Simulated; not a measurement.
# A breaking trace: 2-atom Pt bridge, between Pt (111) faces with pyramids, part 7 of 7

Wanted: the geometry, energy and conductance at each step of a pull.

DFT PBE, plane waves, PAW; relaxation of a junction, electrodes held but for their tips (the session's first sound run).

So far, conductance of the junction (G₀): step 3 (the open system, displacement 0 Å) 1.82; step 9 (displacement 0.9 Å) 0.164; step 11 (displacement 1.2 Å) 0.0731; step 13 (displacement 1.5 Å) 0.0377; step 15 (displacement 1.9 Å) 0.0150.

## 18. Transmission between the leads, box 30.3 Å, displacement 2.4 Å

This step: DFT PBE, plane waves, PAW; transmission of a junction between electrodes.

The transmission is computed for this geometry in the same way.

File input.yaml:

```yaml
crystal:
  lattice:
    - [8.4216417639, 0.0, 0.0]
    - [4.210820882, 7.2933557091, 0.0]
    - [0.0, 0.0, 30.2873114261]
  atoms:
    - { symbol: Pt, position: [0.722222222, 0.722222222, 0.0] }
    - { symbol: Pt, position: [0.722222222, 0.055555556, 0.0] }
    - { symbol: Pt, position: [0.722222222, 0.388888889, 0.0] }
    - { symbol: Pt, position: [0.055555556, 0.722222222, 0.0] }
    - { symbol: Pt, position: [0.055555556, 0.055555556, 0.0] }
    - { symbol: Pt, position: [0.055555556, 0.388888889, 0.0] }
    - { symbol: Pt, position: [0.388888889, 0.722222222, 0.0] }
    - { symbol: Pt, position: [0.388888889, 0.055555556, 0.0] }
    - { symbol: Pt, position: [0.388888889, 0.388888889, 0.0] }
    - { symbol: Pt, position: [0.833333333, 0.833333333, 0.075677914] }
    - { symbol: Pt, position: [0.833333333, 0.166666667, 0.075677914] }
    - { symbol: Pt, position: [0.833333333, 0.5, 0.075677914] }
    - { symbol: Pt, position: [0.166666667, 0.833333333, 0.075677914] }
    - { symbol: Pt, position: [0.166666667, 0.166666667, 0.075677914] }
    - { symbol: Pt, position: [0.166666667, 0.5, 0.075677914] }
    - { symbol: Pt, position: [0.5, 0.833333333, 0.075677914] }
    - { symbol: Pt, position: [0.5, 0.166666667, 0.075677914] }
    - { symbol: Pt, position: [0.5, 0.5, 0.075677914] }
    - { symbol: Pt, position: [0.944444444, 0.944444444, 0.151355829] }
    - { symbol: Pt, position: [0.944444444, 0.277777778, 0.151355829] }
    - { symbol: Pt, position: [0.944444444, 0.611111111, 0.151355829] }
    - { symbol: Pt, position: [0.277777778, 0.944444444, 0.151355829] }
    - { symbol: Pt, position: [0.277777778, 0.277777778, 0.151355829] }
    - { symbol: Pt, position: [0.277777778, 0.611111111, 0.151355829] }
    - { symbol: Pt, position: [0.611111111, 0.944444444, 0.151355829] }
    - { symbol: Pt, position: [0.611111111, 0.277777778, 0.151355829] }
    - { symbol: Pt, position: [0.611111111, 0.611111111, 0.151355829] }
    - { symbol: Pt, position: [0.3939703296, 0.3896370281, 0.2217760024] }
    - { symbol: Pt, position: [0.722345909, 0.3888286002, 0.2216896838] }
    - { symbol: Pt, position: [0.3940880967, 0.7162659378, 0.2217887272] }
    - { symbol: Pt, position: [0.4999262136, 0.4998557519, 0.2888063418] }
    - { symbol: Pt, position: [0.6202944856, 0.4387954899, 0.3615690068] }
    - { symbol: Pt, position: [0.4537377888, 0.5217130724, 0.4278714177] }
    - { symbol: Pt, position: [0.5001693602, 0.4999186319, 0.6376278244] }
    - { symbol: Pt, position: [0.6119763644, 0.6119950138, 0.7032364224] }
    - { symbol: Pt, position: [0.2761100361, 0.6119433396, 0.7032206437] }
    - { symbol: Pt, position: [0.611973485, 0.2760312955, 0.7032359779] }
    - { symbol: Pt, position: [0.388888889, 0.388888889, 0.772966257] }
    - { symbol: Pt, position: [0.388888889, 0.722222222, 0.772966257] }
    - { symbol: Pt, position: [0.388888889, 0.055555556, 0.772966257] }
    - { symbol: Pt, position: [0.722222222, 0.388888889, 0.772966257] }
    - { symbol: Pt, position: [0.722222222, 0.722222222, 0.772966257] }
    - { symbol: Pt, position: [0.722222222, 0.055555556, 0.772966257] }
    - { symbol: Pt, position: [0.055555556, 0.388888889, 0.772966257] }
    - { symbol: Pt, position: [0.055555556, 0.722222222, 0.772966257] }
    - { symbol: Pt, position: [0.055555556, 0.055555556, 0.772966257] }
    - { symbol: Pt, position: [0.5, 0.5, 0.848644171] }
    - { symbol: Pt, position: [0.5, 0.833333333, 0.848644171] }
    - { symbol: Pt, position: [0.5, 0.166666667, 0.848644171] }
    - { symbol: Pt, position: [0.833333333, 0.5, 0.848644171] }
    - { symbol: Pt, position: [0.833333333, 0.833333333, 0.848644171] }
    - { symbol: Pt, position: [0.833333333, 0.166666667, 0.848644171] }
    - { symbol: Pt, position: [0.166666667, 0.5, 0.848644171] }
    - { symbol: Pt, position: [0.166666667, 0.833333333, 0.848644171] }
    - { symbol: Pt, position: [0.166666667, 0.166666667, 0.848644171] }
    - { symbol: Pt, position: [0.611111111, 0.611111111, 0.924322086] }
    - { symbol: Pt, position: [0.611111111, 0.944444444, 0.924322086] }
    - { symbol: Pt, position: [0.611111111, 0.277777778, 0.924322086] }
    - { symbol: Pt, position: [0.944444444, 0.611111111, 0.924322086] }
    - { symbol: Pt, position: [0.944444444, 0.944444444, 0.924322086] }
    - { symbol: Pt, position: [0.944444444, 0.277777778, 0.924322086] }
    - { symbol: Pt, position: [0.277777778, 0.611111111, 0.924322086] }
    - { symbol: Pt, position: [0.277777778, 0.944444444, 0.924322086] }
    - { symbol: Pt, position: [0.277777778, 0.277777778, 0.924322086] }
kpoints:
  mp_grid: { grid: [4, 4, 1] }
scf:
  occupations: { method: fermi_dirac, width: 0.1 }
hamiltonian:
  xc: pbe
output:
  transmission:
    leads: [[55, 0]]
    e_range: [-0.42, 0.42]
    de: 0.035
    kmesh: [4, 4]
  write_potential: true
  write_density: true
  volumetric_format: npy
```

Run with:

```bash
> dft run input.yaml --threads 16 --pin off --max-ram 61440MiB --backend cuda --events-out ev --progress --plain --runs-dir out --max-vram 78GiB
```

Numbers of over 12 decimals in the logs are rounded to 6 here.

What it wrote:

```text
[...]
Crystal: 64 atoms, lattice volume = 1860.308 Å³
Basis set: ecut = 420 eV, 36371 PW (Γ)
Bands: 692, of which v1, the nominal top of the filled ones, is band 576 counted from 1 (575 counted from 0)
Symmetry: 1 space group operations
[...]
k-points: 10 of 16 (time reversal used)
[...]
transmission: 510 of 510 steps passed
[...]
SCF converged after 17 iterations
[...]
--- Transmission ---
  basis      : 547 plane waves across, 51 finite elements along
  points     : 10, standing for a mesh of 4 x 4
  on the GPU : 10 of these points
[...]
filled         : 25.2 meV over the level at which it is neutral
    channels       : 1.593750e1 a spin
[...]
junction   : crystal 0 to crystal 0, -0.45 to 27.55 Å
    transmission   : 4.039480e-3 a spin
[...]
resistance     : 1.7988e0 Ω µm² beyond half of each lead's own
```

It took 5.3 min on 1 × NVIDIA GB200 with 16 threads of Arm Neoverse V2, shared host; peak memory 8.9 GiB; 44 min of CPU time.

Transmission, one spin against energy, zero at the Fermi level:

```csv
energy (eV),"transmission, one spin"
-0.420,0.00473
-0.350,4.8e-4
-0.315,0.00132
-0.280,7.1e-4
-0.210,0.00168
-0.175,0.00242
-0.105,0.00212
-0.035,0.00366
0.000,0.00404
0.035,0.00612
0.105,0.00539
0.175,0.00447
0.210,0.00461
0.280,0.0051
0.350,0.00576
0.420,0.00674
```

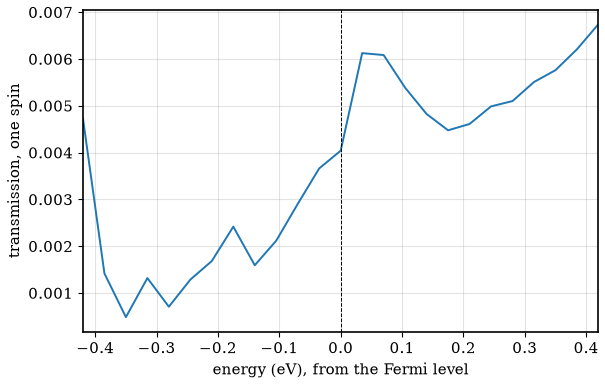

Transmission, one spin against energy.

The conductance is 0.00441 G₀. The conductance is 0.29 times that of the last run that gave one. The lead's Hamiltonian steps by 63.1 meV, which the program calls too much for a lead. The largest term of the program's error estimate is 376 %, from band edges of the leads and from resonances.

## 19. Comparing the runs

Times are for 1 × NVIDIA GB200 with 16 threads of Arm Neoverse V2, shared host. The runs compared:

```csv
no.,displacement (Å),conductance at 300 K (G₀),time,memory (GiB)
1,0,1.823,4.2 min,8.8
2,0.3,2.058,4.7 min,8.9
3,0.6,1.998,4.4 min,8.8
4,0.9,0.1638,4.9 min,8.8
5,1.2,0.07310,4.3 min,8.6
6,1.5,0.03767,8.5 min,11
7,1.9,0.01499,4.5 min,8.6
8,2.4,0.004406,5.3 min,8.9
```

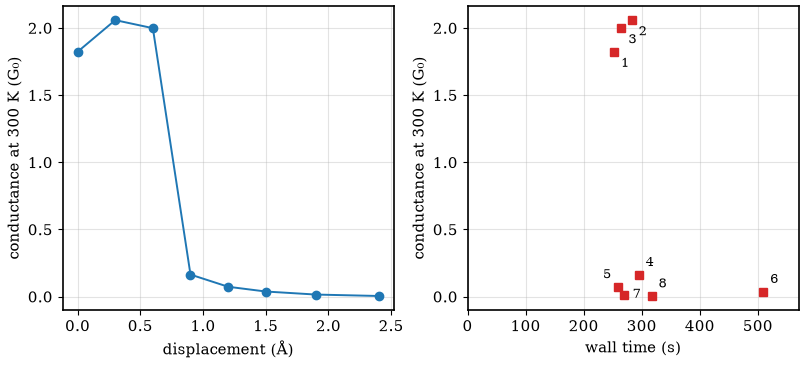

The series as plots; the last panel sets the first result against cost, with the runs numbered as in the table.

The runs together. Transmission against energy, zero at the Fermi level:

```csv
energy (eV),0,0.3,0.9,1.2,1.9,2.4
-0.420,2.42,1.59,0.200,0.103,0.0179,0.00473
-0.280,1.59,1.57,0.0318,0.0166,0.00247,7.1e-4
-0.140,1.79,1.61,0.0548,0.0291,0.00519,0.00159
0.000,1.89,2.23,0.153,0.0681,0.0137,0.00404
0.070,2.01,1.74,0.215,0.0933,0.0208,0.00608
0.140,1.59,1.92,0.164,0.0707,0.0159,0.00482
0.245,1.82,2.28,0.155,0.0698,0.0159,0.00499
0.280,1.58,1.72,0.154,0.0696,0.0161,0.0051
0.420,1.09,1.12,0.184,0.0854,0.0206,0.00674
```

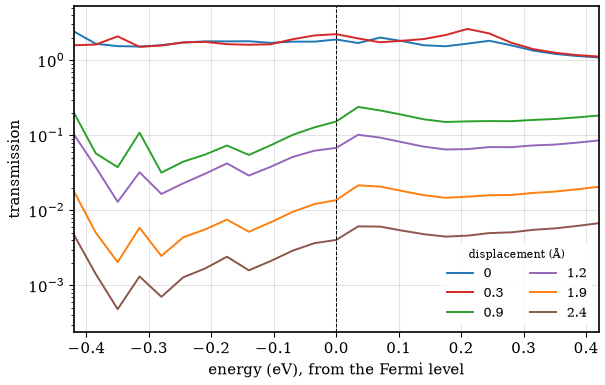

Transmission, plotted against energy.

## 20. Summary of results

```yaml
conductance_at_0_a: 1.82 G₀
conductance_at_0p3_a: 2.06 G₀
conductance_at_0p6_a: 2.00 G₀
conductance_at_0p9_a: 0.164 G₀
conductance_at_1p2_a: 0.0731 G₀
conductance_at_1p5_a: 0.0377 G₀
conductance_at_1p9_a: 0.0150 G₀
conductance_at_2p4_a: 0.00441 G₀
largest_mean_force_between_two_steps_from_the_relaxed_energies: 3.45 nN
```

In words: Along the trace the conductance goes from 1.82 G₀ to 0.00441 G₀, with a maximum of 2.06 G₀ on the way. The mean force, from the relaxations' energies at zero smearing, peaks at 3.45 nN between 0.3 and 0.6 Å and falls to 0.00 nN by the last step, so the contact gives way after its peak and the current then tunnels. From the first step to the last, the distance that grows most is that between a tip atom and the bridge, from 2.58 to 6.36 Å. Only 10 atoms are free. On the relaxations' thin mesh such forces are good to some tenths of a nN. Each step is relaxed from the one before without thermal motion; a real trace also samples thermal rearrangements. Transport is coherent and elastic here: the atoms are frozen, so scattering by vibrations plays no part. The free region is short: held atoms still bear up to 1.2 eV/Å after a relaxation. Spin-orbit coupling is left out, which matters for the bands of heavy atoms. In 8 runs the program finds the step of the lead's Hamiltonian too large, so longer leads may change the transmission. One term of the program's error estimate for a conductance, of a junction or of the perfect wire, exceeds 1000 % in this session. A junction with open d shells ran without spin, and none was tried there; atoms at the junction may want a moment.

[Logs are printed without paths, hosts, clocks, repeated set-up lines and the standing remarks that a program may print on its own settings, such as how far it seeks lower states.]

[Hosts, paths, dates, database ids (printed as entryN), source tags and the programs' standing remarks are cut or masked in the printed files.]
